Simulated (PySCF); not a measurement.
# BeCl⁻: the SCF solver's settings

The same problem is solved with other solver options, one edit a run.

Program: PySCF 2.14.0. Level of theory: each script names its method and basis. These are calculated values, not measurements.

2 further runs of the same task are left out: 2 that didn't finish.

### 1 The starting structure

BeCl⁻: 2 atoms, charge -1, spin multiplicity 1.

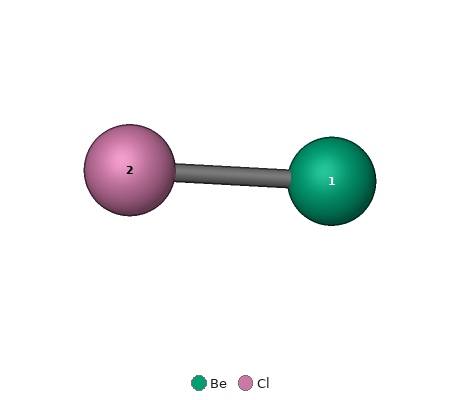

As it starts; beryllium teal, chlorine pink; atoms are numbered from 1 in the order of the file.

### 2 The run that the others are compared with

Contents of input.py:

```python
from pyscf import gto, scf

mol = gto.M(
    atom='Be 0 0 0; Cl 0 0 2.171',
    basis='aug-cc-pvdz',
    charge=-1,
    spin=0,
    verbose=4,
)
mf = scf.RHF(mol)
mf = mf.density_fit(auxbasis='def2-universal-jkfit')
mf.kernel()
mf.analyze()
print('orbital energies (hartree):', mf.mo_energy[..., max(0, mol.nelec[1]-3):mol.nelec[0]+3].round(4))
```

Command:

```
OMP_NUM_THREADS=1 python input.py
```

The log of this run is left out.

It gives: E(SCF) = -474.178545 Eh, 9 cycles.

The bond length is a typed value, not an optimised one. The dipole of an ion depends on the origin.

### 3 Smearing width 0.01 hartree

Run 1 changes smearing width: none → 0.01 hartree.

input.py, as its differences from that of step 2:

```diff
@@ -11,2 +11,3 @@
 mf = mf.density_fit(auxbasis='def2-universal-jkfit')
+mf = scf.addons.smearing_(mf, sigma=0.01, method='fermi')
 mf.kernel()
```

Command:

```
OMP_NUM_THREADS=1 python input.py
```

Log:

```text
PySCF version 2.14.0

[INPUT] verbose = 4
[INPUT] num. atoms = 2
[INPUT] num. electrons = 22
[INPUT] charge = -1
[INPUT] spin (= nelec alpha-beta = 2S) = 0
[INPUT] symmetry False subgroup None
[INPUT] Mole.unit = angstrom
[INPUT] Symbol           X                Y                Z      unit          X                Y                Z       unit  Magmom
[INPUT]  1 Be     0.000000000000   0.000000000000   0.000000000000 AA    0.000000000000   0.000000000000   0.000000000000 Bohr   0.0
[INPUT]  2 Cl     0.000000000000   0.000000000000   2.171000000000 AA    0.000000000000   0.000000000000   4.102595416431 Bohr   0.0

nuclear repulsion = 16.5748734880516
number of shells = 16
number of NR pGTOs = 85
number of NR cGTOs = 50
basis = aug-cc-pvdz
ecp = {}

******** <class 'pyscf.scf.smearing.SmearingDFRHF'> ********
method = SmearingDFRHF
initial guess = minao
damping factor = 0
level_shift factor = 0
DIIS = <class 'pyscf.scf.diis.CDIIS'>
diis_start_cycle = 1
diis_space = 8
diis_damp = 0
SCF conv_tol = 1e-09
SCF conv_tol_grad = None
SCF max_cycles = 50
direct_scf = False
Set gradient conv threshold to 3.16228e-05
Initial guess from minao.
******** <class 'pyscf.df.df.DF'> ********
auxbasis = def2-universal-jkfit
init E= -474.066362041821
    sigma = 0.01  Optimized mu = -0.0943592937179  entropy = 0.00161539412262
    Total E(T) = -474.129146735571  Free energy = -474.129162889512  E0 = -474.129154812541
cycle= 1 E= -474.129146735571  delta_E= -0.0628  |g|= 0.28  |ddm|= 0.975
    sigma = 0.01  Optimized mu = 0.0284602147456  entropy = 0.0386503018604
    Total E(T) = -474.169813411736  Free energy = -474.170199914754  E0 = -474.170006663245
cycle= 2 E= -474.169813411736  delta_E= -0.0407  |g|= 0.162  |ddm|= 0.744
    sigma = 0.01  Optimized mu = 0.0218263068855  entropy = 0.021048511096
    Total E(T) = -474.176710416022  Free energy = -474.176920901133  E0 = -474.176815658578
cycle= 3 E= -474.176710416022  delta_E= -0.0069  |g|= 0.023  |ddm|= 0.231
    sigma = 0.01  Optimized mu = 0.0174162391481  entropy = 0.0143668618739
    Total E(T) = -474.178275149853  Free energy = -474.178418818472  E0 = -474.178346984163
cycle= 4 E= -474.178275149853  delta_E= -0.00156  |g|= 0.00506  |ddm|= 0.214
    sigma = 0.01  Optimized mu = 0.0180446662129  entropy = 0.0154700141305
    Total E(T) = -474.178397271536  Free energy = -474.178551971677  E0 = -474.178474621607
cycle= 5 E= -474.178397271536  delta_E= -0.000122  |g|= 0.00188  |ddm|= 0.0631
    sigma = 0.01  Optimized mu = 0.0178556994853  entropy = 0.0153481093534
    Total E(T) = -474.178407573203  Free energy = -474.178561054297  E0 = -474.17848431375
cycle= 6 E= -474.178407573203  delta_E= -1.03e-05  |g|= 0.000521  |ddm|= 0.0148
    sigma = 0.01  Optimized mu = 0.0178609655654  entropy = 0.0153861163037
    Total E(T) = -474.178407968992  Free energy = -474.178561830155  E0 = -474.178484899573
cycle= 7 E= -474.178407968992  delta_E= -3.96e-07  |g|= 0.000105  |ddm|= 0.00535
    sigma = 0.01  Optimized mu = 0.0178383577676  entropy = 0.0153634426027
    Total E(T) = -474.178408231399  Free energy = -474.178561865825  E0 = -474.178485048612
cycle= 8 E= -474.178408231399  delta_E= -2.62e-07  |g|= 1.45e-05  |ddm|= 0.00126
    sigma = 0.01  Optimized mu = 0.0178395175906  entropy = 0.0153651791032
    Total E(T) = -474.178408214755  Free energy = -474.178561866546  E0 = -474.178485040651
cycle= 9 E= -474.178408214755  delta_E= 1.66e-08  |g|= 2.2e-06  |ddm|= 0.000152
    sigma = 0.01  Optimized mu = 0.0178396310198  entropy = 0.0153652506928
    Total E(T) = -474.178408214066  Free energy = -474.178561866573  E0 = -474.17848504032
cycle= 10 E= -474.178408214066  delta_E= 6.89e-10  |g|= 6.74e-07  |ddm|= 2.35e-05
    sigma = 0.01  Optimized mu = 0.0178396750997  entropy = 0.0153653210878
    Total E(T) = -474.178408213364  Free energy = -474.178561866575  E0 = -474.178485039969
Extra cycle  E= -474.178408213364  delta_E= 7.02e-10  |g|= 2.75e-07  |ddm|= 4.55e-06
converged SCF energy = -474.178408213364
**** SCF Summaries ****
Total Energy =                        -474.178408213363923
One-electron Energy =                 -692.249017888907815
Two-electron Energy =                  201.495736187492270
Two-electron Coulomb Energy =          231.912199375121219
DFT Exchange-Correlation Energy =      -30.416463187628949
(Electronic) Entropy                     0.015365321087835
(Electronic) Zero Point Energy        -474.178485039969360
Free Energy =                         -474.178561866574796
**** MO energy ****
MO #1   energy= -104.61216029424   occ= 2
MO #2   energy= -10.337720830827   occ= 2
MO #3   energy= -7.80402185365301  occ= 2
MO #4   energy= -7.80302708223165  occ= 2
MO #5   energy= -7.80302708223164  occ= 2
MO #6   energy= -4.53392822900238  occ= 2
MO #7   energy= -0.853714029295254 occ= 2
MO #8   energy= -0.308787550001745 occ= 2
MO #9   energy= -0.25616644031413  occ= 2
MO #10  energy= -0.256166440314123 occ= 2
MO #11  energy= -0.0601195344921703 occ= 1.99918
MO #12  energy= 0.105727714857207  occ= 0.000304814
MO #13  energy= 0.105727714857211  occ= 0.000304814
MO #14  energy= 0.109339107256292  occ= 0.000212429
MO #15  energy= 0.171509228720141  occ= 4.23883e-07
MO #16  energy= 0.253041268502999  occ= 1.21999e-10
MO #17  energy= 0.253041268503     occ= 1.21999e-10
MO #18  energy= 0.257337437624469  occ= 7.93916e-11
MO #19  energy= 0.293122021947635  occ= 2.21651e-12
MO #20  energy= 0.293122021947653  occ= 2.21651e-12
MO #21  energy= 0.324406042838842  occ= 9.70559e-14
MO #22  energy= 0.383983328337161  occ= 2.50965e-16
MO #23  energy= 0.383983328337164  occ= 2.50965e-16
MO #24  energy= 0.427253183667269  occ= 0
MO #25  energy= 0.441664889136448  occ= 0
MO #26  energy= 0.441664889136455  occ= 0
MO #27  energy= 0.498573977487369  occ= 0
MO #28  energy= 0.54731635075788   occ= 0
MO #29  energy= 0.559106027982746  occ= 0
MO #30  energy= 0.559106027982765  occ= 0
MO #31  energy= 0.688850436352011  occ= 0
MO #32  energy= 0.688850436352012  occ= 0
MO #33  energy= 0.718200467245778  occ= 0
MO #34  energy= 0.760138572885643  occ= 0
MO #35  energy= 0.760138572885646  occ= 0
MO #36  energy= 0.922511724320741  occ= 0
MO #37  energy= 0.986257530148074  occ= 0
MO #38  energy= 0.986257530148081  occ= 0
MO #39  energy= 1.05745301184003   occ= 0
MO #40  energy= 1.05745301184003   occ= 0
MO #41  energy= 1.15144463545951   occ= 0
MO #42  energy= 1.17057647070166   occ= 0
MO #43  energy= 1.17057647070167   occ= 0
MO #44  energy= 1.33547418247592   occ= 0
MO #45  energy= 1.61796789587157   occ= 0
MO #46  energy= 1.61796789587159   occ= 0
MO #47  energy= 1.65060703979331   occ= 0
MO #48  energy= 1.69471191990016   occ= 0
MO #49  energy= 1.69471191990017   occ= 0
MO #50  energy= 1.74792626652953   occ= 0
 ** Mulliken pop on meta-lowdin orthogonal AOs  **
 ** Mulliken pop  **
pop of  0 Be 1s           1.99999
pop of  0 Be 2s           1.76138
pop of  0 Be 3s           0.02807
pop of  0 Be 4s           0.10618
pop of  0 Be 2px          0.00734
pop of  0 Be 2py          0.00734
pop of  0 Be 2pz          0.13750
pop of  0 Be 3px          0.00007
pop of  0 Be 3py          0.00007
pop of  0 Be 3pz          0.00826
pop of  0 Be 4px          0.00031
pop of  0 Be 4py          0.00031
pop of  0 Be 4pz          0.00998
pop of  0 Be 3dxy         0.00000
pop of  0 Be 3dyz         0.00100
pop of  0 Be 3dz^2        0.00189
pop of  0 Be 3dxz         0.00100
pop of  0 Be 3dx2-y2      0.00000
pop of  0 Be 4dxy         0.00000
pop of  0 Be 4dyz         0.00002
pop of  0 Be 4dz^2        0.00082
pop of  0 Be 4dxz         0.00002
pop of  0 Be 4dx2-y2      0.00000
pop of  1 Cl 1s           2.00000
pop of  1 Cl 2s           1.99998
pop of  1 Cl 3s           1.98481
pop of  1 Cl 4s           0.01891
pop of  1 Cl 5s           0.00211
pop of  1 Cl 2px          2.00000
pop of  1 Cl 2py          2.00000
pop of  1 Cl 2pz          2.00000
pop of  1 Cl 3px          1.98358
pop of  1 Cl 3py          1.98358
pop of  1 Cl 3pz          1.89796
pop of  1 Cl 4px          0.00655
pop of  1 Cl 4py          0.00655
pop of  1 Cl 4pz          0.01385
pop of  1 Cl 5px          0.00001
pop of  1 Cl 5py          0.00001
pop of  1 Cl 5pz          0.01531
pop of  1 Cl 3dxy         0.00000
pop of  1 Cl 3dyz         0.00089
pop of  1 Cl 3dz^2        0.00751
pop of  1 Cl 3dxz         0.00089
pop of  1 Cl 3dx2-y2      0.00000
pop of  1 Cl 4dxy         0.00000
pop of  1 Cl 4dyz         0.00054
pop of  1 Cl 4dz^2        0.00490
pop of  1 Cl 4dxz         0.00054
pop of  1 Cl 4dx2-y2      0.00000
 ** Mulliken atomic charges  **
charge of    0Be =     -0.07153
charge of    1Cl =     -0.92847

WARN: System has nonzero charge -1; the dipole moment is origin-dependent.
Location of origin: [0. 0. 0.]

Dipole moment(X, Y, Z, Debye): -0.00000,  0.00000, -1.91076
orbital energies (hartree): [-0.2562 -0.2562 -0.0601  0.1057  0.1057  0.1093]
```

Run time: 0.87 s. Hardware: 1 thread of Arm Neoverse V1, shared host; peak memory 0.13 GiB.

This run: E(SCF) = -474.178408 Eh (+0.0037 eV from the base), 10 cycles.

The energy is that at the smeared occupations, without the entropy term.

[end of part 1 of 3]
